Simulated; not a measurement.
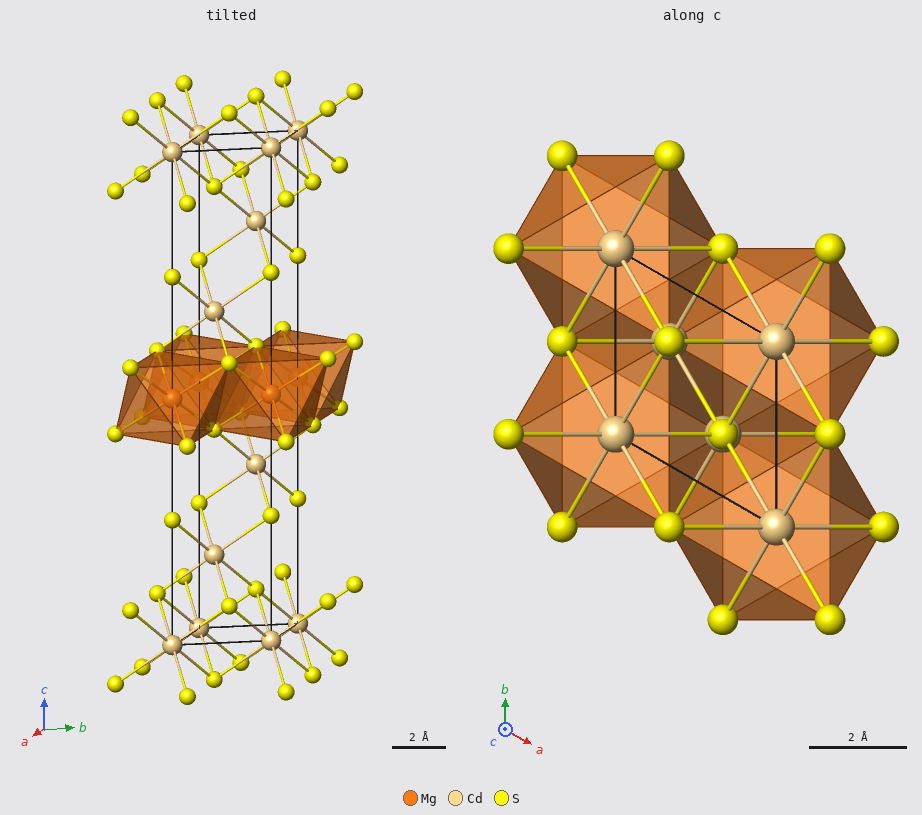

The image is a polyhedral drawing of a crystal, viewed slightly off an axis and along the c axis. Thin lines show the conventional unit cell, with boundary atoms drawn in all their periodic places. Some atoms of the next cells are drawn as well.

MgCd5S6, space group P-3m1 (No. 164), a = 3.856 Å, b = 3.856 Å, c = 18.907 Å, α = 90.00°, β = 90.00°, γ = 120.00°. The cell started as a structure type filled with these elements by a generator (whether the compound takes this form wasn't checked). Earlier steps of the study, as a rule a relaxation of our own, may have changed the cell and positions, so they can lie some per cent off the listed ones. It was run through an electronic-structure code as a DFT input.

This one geometry was computed with an electronic-structure code (DFT, plane waves, PAW) at three levels of theory: r2SCAN, PBE and LDA.

Question: Which level gives the highest pressure at this volume, and what does that say about its equilibrium volume?

Answer: Highest: PBE (0.0 GPa), which points to the largest equilibrium volume. Lowest, with the smallest volume: LDA (-6.2 GPa). Levels within 0.5 GPa of each other can't be told apart.

Question: How does the band gap change with the level of theory?

Answer: LDA: a gap of 0.22 eV, indirect; PBE: a gap of 0.49 eV, indirect; r2SCAN: a gap of 0.99 eV, indirect.

Question: Collect the results in a table.

Answer:
| level | cutoff (eV) | k-mesh of the run's cell | gap (eV) | pressure (GPa) |
| --- | --- | --- | --- | --- |
| r2SCAN | 500 | 12×12×2 | 0.99 | -1.7 |
| PBE | 420 | 12×12×2 | 0.49 | 0.0 |
| LDA | 420 | 12×12×2 | 0.22 | -6.2 |

Gaps are taken on the k-mesh, the band path or extra points of each run.

Wall times with 12 atoms in the input: LDA single point, 4.4 min; PBE single point, 4.5 min; r2SCAN single point, 7.3 min. They ran on one thread of Intel Xeon Platinum 8259CL (Skylake/Cascade Lake). Launch command: `dft run input.yaml --threads 1 --pin off --max-ram 2560MiB --backend cpu --events-out ev --progress --plain --runs-dir out`. Each time covers all that its run computed. The hosts were shared, so the times are rough. The program was a development build.
